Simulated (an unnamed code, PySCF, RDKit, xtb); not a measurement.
# CH5AlNO+: from the formula to a structure, part 3 of 3

Given the formula CH5AlNO+ (charge +1) and nothing else, which arrangement of the atoms is the most stable in the gas at 298.15 K, and what are its properties?

xtb, the unnamed code and PySCF; isolated molecules. Earlier steps stand in the parts before.

### Step 15. Electronic excitations (TD-B3LYP/def2-SVPD)

An in-house driver calls PySCF's response routines at TD-B3LYP/def2-SVPD; it has no typed input.

The log of the run:

```text
coarse grid: 7960 points
cycle   1  E = -412.9767771825  dE =  5.004e-01  |g| = 7.991e-01  |ddm| = 4.067e+00
cycle   2  E = -412.4052954652  dE =  5.715e-01  |g| = 1.790e+00  |ddm| = 2.588e+00
cycle   3  E = -413.1007671081  dE = -6.955e-01  |g| = 9.794e-02  |ddm| = 1.835e+00
cycle   4  E = -413.1022608862  dE = -1.494e-03  |g| = 7.453e-02  |ddm| = 2.768e-01
cycle   5  E = -413.1033338538  dE = -1.073e-03  |g| = 2.269e-02  |ddm| = 6.748e-02
cycle   6  E = -413.1034582703  dE = -1.244e-04  |g| = 2.787e-03  |ddm| = 2.777e-02
cycle   7  E = -413.1034599532  dE = -1.683e-06  |g| = 1.119e-03  |ddm| = 4.449e-03
final grid: 72160 points
cycle   8  E = -413.1669851529  dE = -1.895e-05  |g| = 4.876e-03  |ddm| = 4.464e-02
cycle   9  E = -413.1669798856  dE =  5.267e-06  |g| = 7.034e-03  |ddm| = 1.140e-02
cycle  10  E = -413.1669904102  dE = -1.052e-05  |g| = 1.302e-03  |ddm| = 6.400e-03
cycle  11  E = -413.1669908139  dE = -4.037e-07  |g| = 1.381e-04  |ddm| = 1.323e-03
cycle  12  E = -413.1669908182  dE = -4.298e-09  |g| = 3.583e-05  |ddm| = 2.177e-04
cycle  13  E = -413.1669908184  dE = -1.473e-10  |g| = 2.340e-05  |ddm| = 5.066e-05
converged SCF energy = -413.1669908184

Static polarisability (au): isotropic 42.013, principal 31.803 43.099 51.138

Singlet excitations
state   eV       nm        f      main configurations
  1   5.1508    240.7   0.00167   H->L 0.99
  2   5.3478    231.8   0.00641   H-1->L 1.00
  3   5.9525    208.3   0.00195   H-2->L 0.92
  4   7.0585    175.7   0.00243   H-3->L 0.90
  5   7.3839    167.9   0.00892   H->L+1 0.94
  6   7.6796    161.4   0.02624   H-1->L+1 0.51, H->L+2 0.39
  7   7.7050    160.9   0.05176   H-1->L+2 0.90
  8   8.0442    154.1   0.06482   H->L+2 0.45, H-1->L+1 0.39

Triplet excitations (Tamm-Dancoff, eV): 5.0389 5.0393 5.5810
```

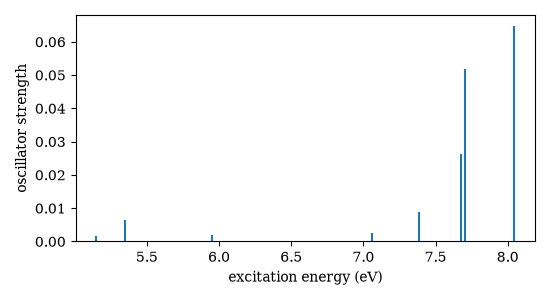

Vertical excitations as sticks.

The roots found:

```tsv
excited state	energy (eV)	strength
1	5.151	0.0017
2	5.348	0.0064
3	5.952	0.0019
4	7.059	0.0024
5	7.384	0.0089
6	7.680	0.0262
7	7.705	0.0518
8	8.044	0.0648
```

### Step 16. NMR shieldings (GIAO PBE0/pcSseg-1)

An in-house driver calls PySCF's response routines at GIAO PBE0/pcSseg-1; it has no typed input.

The log of the run:

```text
coarse grid: 7960 points
cycle   1  E = -412.8519882262  dE =  5.142e-01  |g| = 7.757e-01  |ddm| = 2.590e+00
cycle   2  E = -412.5167075318  dE =  3.353e-01  |g| = 1.483e+00  |ddm| = 1.296e+00
cycle   3  E = -412.9631347614  dE = -4.464e-01  |g| = 9.089e-02  |ddm| = 9.668e-01
cycle   4  E = -412.9646110842  dE = -1.476e-03  |g| = 4.870e-02  |ddm| = 9.324e-02
cycle   5  E = -412.9650258199  dE = -4.147e-04  |g| = 1.994e-02  |ddm| = 3.407e-02
cycle   6  E = -412.9651128180  dE = -8.700e-05  |g| = 1.907e-03  |ddm| = 1.229e-02
cycle   7  E = -412.9651135071  dE = -6.891e-07  |g| = 7.601e-04  |ddm| = 1.611e-03
final grid: 72160 points
cycle   8  E = -412.9949384286  dE = -1.267e-05  |g| = 7.201e-03  |ddm| = 1.215e-02
cycle   9  E = -412.9949242557  dE =  1.417e-05  |g| = 1.139e-02  |ddm| = 9.701e-03
cycle  10  E = -412.9949482524  dE = -2.400e-05  |g| = 9.804e-04  |ddm| = 5.981e-03
cycle  11  E = -412.9949484809  dE = -2.285e-07  |g| = 2.188e-04  |ddm| = 7.178e-04
cycle  12  E = -412.9949484886  dE = -7.644e-09  |g| = 1.159e-04  |ddm| = 1.663e-04
cycle  13  E = -412.9949484912  dE = -2.581e-09  |g| = 1.976e-05  |ddm| = 6.823e-05
cycle  14  E = -412.9949484912  dE = -7.094e-11  |g| = 2.573e-06  |ddm| = 1.186e-05
converged SCF energy = -412.9949484912

GIAO shielding tensors (ppm)
atom      isotropic    diamagn.    paramagn.     s11        s22        s33       span
  0 C      -19.521     247.774    -267.296   -116.638    -90.981    149.054    265.692
  1 Al     444.562     795.297    -350.736    349.797    390.713    593.175    243.378
  2 N        4.933     328.294    -323.361   -177.055    -34.305    226.159    403.214
  3 O      286.842     390.414    -103.572    203.096    322.495    334.936    131.840
  4 H       21.896      26.185      -4.288     18.502     19.835     27.352      8.850
  5 H       22.198      29.509      -7.311     20.763     22.286     23.546      2.783
  6 H       22.341      22.997      -0.656     20.035     21.951     25.036      5.001
  7 H       27.295      30.764      -3.469     20.324     20.440     41.120     20.796
  8 H       26.072      28.125      -2.053     22.674     23.507     32.035      9.361
```

Isotropic shieldings (absolute, not shifts):

```tsv
atoms	shielding (ppm)
C1	-19.5
Al2	444.6
N3	4.9
O4	286.8
H5	21.90
H6	22.20
H7	22.34
H8	27.29
H9	26.07
```

### Step 17. One electron fewer at the same geometry (PBE0/def2-TZVPD)

The input, input.yaml:

```yaml
crystal:
  periodic: [false, false, false]
  atoms:
    - {symbol: C, position_ang: [-2.165759, 2.197855, -2.296626]}
    - {symbol: Al, position_ang: [-0.125714, 1.973540, -0.322531]}
    - {symbol: N, position_ang: [-1.918899, 1.923596, -1.071437]}
    - {symbol: O, position_ang: [0.754832, 2.426350, -1.664526]}
    - {symbol: H, position_ang: [-1.327680, 2.472873, -2.951181]}
    - {symbol: H, position_ang: [-2.736138, 1.673423, -0.505140]}
    - {symbol: H, position_ang: [-3.187455, 2.162955, -2.697561]}
    - {symbol: H, position_ang: [1.671120, 2.603404, -1.886680]}
    - {symbol: H, position_ang: [0.017137, 1.615362, 1.182758]}
basis:
  gaussian:
    orbitals: def2-TZVPD
total_charge: 2
magnetization:
  spin_polarized: true
  initial_magnetization: 1
hamiltonian:
  xc: pbe0
```

On the command line:

```console
dft run input.yaml --threads 2 --pin off --max-ram 4350MiB --events-out events.jsonl --progress --plain --runs-dir runs
```

The log of the run, shortened:

```text
Warning: RAYON_NUM_THREADS=2 ignored (pool sized by the plan → 2); use --threads N
[... 2 set-up lines as earlier in the session ...]
[...]
1086 factors; their error is unknown
[...]
mean field -11224.57644995 eV, -412.4955762444 hartree, gradient 7.0e-6 eV, S^2 0.769539; 4 other end points of the search recorded, 0 dependent functions left out
reference -11224.57648031 eV, -412.4955773601 hartree; 19, 18 occupied and 183, 184 virtual orbitals, 1086 factors
Total energy: -11224.57648031 eV, -412.4955773601 hartree
```

Run time: 14 s. Hardware: 2 threads of Arm Neoverse V2, shared host; peak memory 0.71 GiB.

Difference from the parent: 16.50 eV.

### Step 18. One electron more at the same geometry (PBE0/def2-TZVPD)

The input, input.yaml:

```yaml
crystal:
  periodic: [false, false, false]
  atoms:
    - symbol: C
      position_ang: [-2.165759, 2.197855, -2.296626]
    - symbol: Al
      position_ang: [-0.125714, 1.973540, -0.322531]
    - symbol: "N"
      position_ang: [-1.918899, 1.923596, -1.071437]
    - symbol: O
      position_ang: [0.754832, 2.426350, -1.664526]
    - symbol: H
      position_ang: [-1.327680, 2.472873, -2.951181]
    - symbol: H
      position_ang: [-2.736138, 1.673423, -0.505140]
    - symbol: H
      position_ang: [-3.187455, 2.162955, -2.697561]
    - symbol: H
      position_ang: [1.671120, 2.603404, -1.886680]
    - symbol: H
      position_ang: [0.017137, 1.615362, 1.182758]
basis:
  gaussian:
    orbitals: def2-TZVPD
magnetization:
  spin_polarized: true
  initial_magnetization: 1
hamiltonian:
  xc: {name: PBE0}
scf:
  lower_state_search: "off"
```

On the command line:

```console
dft run input.yaml --threads 2 --pin off --max-ram 4350MiB --events-out events.jsonl --progress --plain --runs-dir runs
```

The log of the run, shortened:

```text
Warning: RAYON_NUM_THREADS=2 ignored (pool sized by the plan → 2); use --threads N
[... 2 set-up lines as earlier in the session ...]
[...]
1086 factors; their error is unknown
[...]
mean field -11246.44576508 eV, -413.2992587521 hartree, gradient 3.3e-6 eV, S^2 0.757202; 0 other end points of the search recorded, 0 dependent functions left out
reference -11246.44580872 eV, -413.2992603556 hartree; 20, 19 occupied and 182, 183 virtual orbitals, 1086 factors
Total energy: -11246.44580872 eV, -413.2992603556 hartree
Checks for a lower state left out: stability, starts, cluster_reference, orbital_swaps, neighbouring_geometries, increment
```

It took 3.6 s on 2 threads of Arm Neoverse V2, shared host.

Parent less the species with the added electron: 5.36 eV.

### Step 19. The triplet at the same geometry (PBE0/def2-TZVPD)

The input, input.yaml:

```yaml
crystal:
  periodic: [false, false, false]
  atoms:
    - {symbol: C, position_ang: [-2.165759, 2.197855, -2.296626]}
    - {symbol: Al, position_ang: [-0.125714, 1.973540, -0.322531]}
    - {symbol: "N", position_ang: [-1.918899, 1.923596, -1.071437]}
    - {symbol: O, position_ang: [0.754832, 2.426350, -1.664526]}
    - {symbol: H, position_ang: [-1.327680, 2.472873, -2.951181]}
    - {symbol: H, position_ang: [-2.736138, 1.673423, -0.505140]}
    - {symbol: H, position_ang: [-3.187455, 2.162955, -2.697561]}
    - {symbol: H, position_ang: [1.671120, 2.603404, -1.886680]}
    - {symbol: H, position_ang: [0.017137, 1.615362, 1.182758]}
basis:
  gaussian:
    orbitals: def2-TZVPD
total_charge: 1
magnetization:
  spin_polarized: true
  initial_magnetization: 2
hamiltonian:
  xc: pbe0
```

On the command line:

```console
dft run input.yaml --threads 2 --pin off --max-ram 4350MiB --events-out events.jsonl --progress --plain --runs-dir runs
```

The log of the run, shortened:

```text
Warning: RAYON_NUM_THREADS=2 ignored (pool sized by the plan → 2); use --threads N
[... 2 set-up lines as earlier in the session ...]
[...]
1086 factors; their error is unknown
[...]
mean field -11235.82053911 eV, -412.9087888998 hartree, gradient 4.2e-6 eV, S^2 2.011048; 6 other end points of the search recorded, 0 dependent functions left out
reference -11235.82057433 eV, -412.9087901940 hartree; 20, 18 occupied and 182, 184 virtual orbitals, 1086 factors
Total energy: -11235.82057433 eV, -412.9087901940 hartree
```

Wall time 20 s (2 threads of Arm Neoverse V2, shared host); peak memory 0.72 GiB.

It lies 5.26 eV above the singlet.

### Step 20. Stability of the closed-shell solution (PBE0/def2-SVP)

The input, job.py:

```python
from pyscf import gto, dft

mol = gto.Mole()
mol.atom = '''
C   -2.165759   2.197855  -2.296626
Al  -0.125714   1.973540  -0.322531
N   -1.918899   1.923596  -1.071437
O    0.754832   2.426350  -1.664526
H   -1.327680   2.472873  -2.951181
H   -2.736138   1.673423  -0.505140
H   -3.187455   2.162955  -2.697561
H    1.671120   2.603404  -1.886680
H    0.017137   1.615362   1.182758
'''
mol.verbose = 3
mol.basis = 'def2-svp'
mol.max_memory = 3100
mol.charge = 1
mol.build()

ks = dft.RKS(mol, xc='pbe0')
ks = ks.density_fit(auxbasis='def2-universal-jkfit')
ks.grids.level = 3
ks.max_cycle = 100
ks.kernel()
if not ks.converged:
    ks = ks.newton().run(ks.mo_coeff, ks.mo_occ)

e_final = ks.e_tot
print('Final energy', e_final)
mo_i, mo_e, stable_i, stable_e = ks.stability(internal=True, external=True, return_status=True)
print('stable: internal', stable_i, 'external', stable_e)
```

On the command line:

```console
OMP_NUM_THREADS=2 python job.py
```

The log of the run:

```text
converged SCF energy = -412.816125272952
Final energy -412.8161252729524
<class 'pyscf.df.df_jk.DFRKS'> wavefunction is stable in the internal stability analysis
<class 'pyscf.df.df_jk.DFRKS'> wavefunction is stable in the real -> complex stability analysis
<class 'pyscf.df.df_jk.DFRKS'> wavefunction is stable in the RHF/RKS -> UHF/UKS stability analysis
stable: internal True external True
```

### Step 21. Outcome

The summary covers parts 1 to 3.

```
                                                       quantity                                                                                 value
                                         lowest structure found                                                         C=[NH+][AlH][OH], singlet, Cs
                                                  next finalist                                   C=[NH+][AlH][OH], singlet, 0.4 kcal/mol higher in G
                      share at equilibrium, among the finalists                                                                                66.7 %
                                                         funnel  122 starts, 74 minima at GFN2-xTB, 19 screening runs, 5 rescued, 6 relaxed, 3 ranked
harmonic wavenumbers, lowest and highest (PBE0-D3(BJ)/def2-SVP)                                                                     143 and 3982 cm⁻¹
                            rotational constants, same geometry                                                              0.37, 0.1466, 0.105 cm⁻¹
                                  HOMO energy (PBE0/def2-TZVPD)                                                                             -14.11 eV
                                  LUMO energy (PBE0/def2-TZVPD)                                                                              -7.48 eV
                                HOMO–LUMO gap (PBE0/def2-TZVPD)                                                                               6.64 eV
                         lowest excitation (TD-B3LYP/def2-SVPD)                                                                   5.15 eV (f = 0.002)
                   strongest of the states computed, same level                                                                   8.04 eV (f = 0.065)
            lowest triplet excitation, same level, Tamm-Dancoff                                                                               5.04 eV
                                     vertical ionisation energy                                                                              16.50 eV
                 vertical recombination energy (electron added)                                                                               5.36 eV
                                  vertical triplet less singlet                                                                              +5.26 eV
```

What this shows: `C=[NH+][AlH][OH]` comes out lowest. The next finalist is drawn with the same bonds. At 0.4 kcal/mol the two aren't resolved. GFN2-xTB, r2SCAN-D4/def2-SVP, PBE0-D3(BJ)/def2-SVP, HF/def2-TZVP and MP2/def2-TZVP already put its bonding pattern lowest among the structures in one piece; HF/STO-3G favours the singlet [CH2]1[NH2][AlH][O]1 ‡ (c090b, not a finalist). 3 minima inside the window were never screened. The search is not exhaustive (a finite list of starts, one conformer a finalist), so a lower isomer can't be ruled out. Patterns outside the rules of the enumeration were met only by chance.

‡ marks the bonded skeleton alone, with all bonds drawn single: no Lewis structure was assigned that passes a check against the bond lengths.
